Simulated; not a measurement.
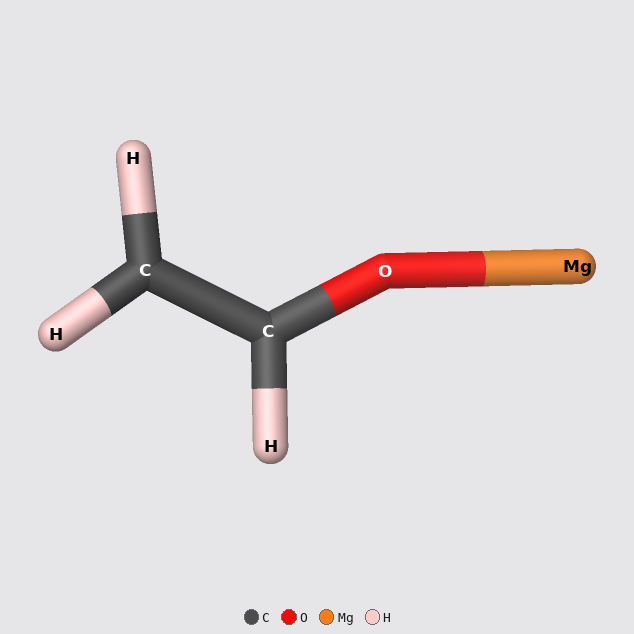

Charge −1, singlet. The computed structure is the end point of a PBE0-D4/def2-TZVPD optimisation. No frequency run is at hand to confirm it as a minimum. Properties computed with RKS PBE0-D4/def2-TZVPPD.

> Estimate the HOMO energy (Kohn–Sham orbital).

−0.06 eV.

> Give the dispersion correction at this level.

−13.4 kJ/mol.

Time and hardware: the PBE0-D4/def2-TZVPPD run behind this (7 atoms in its input) took 2.7 s of wall time on 2 threads of Intel Xeon at 2.7 GHz. The host was shared, and the program was a development build.
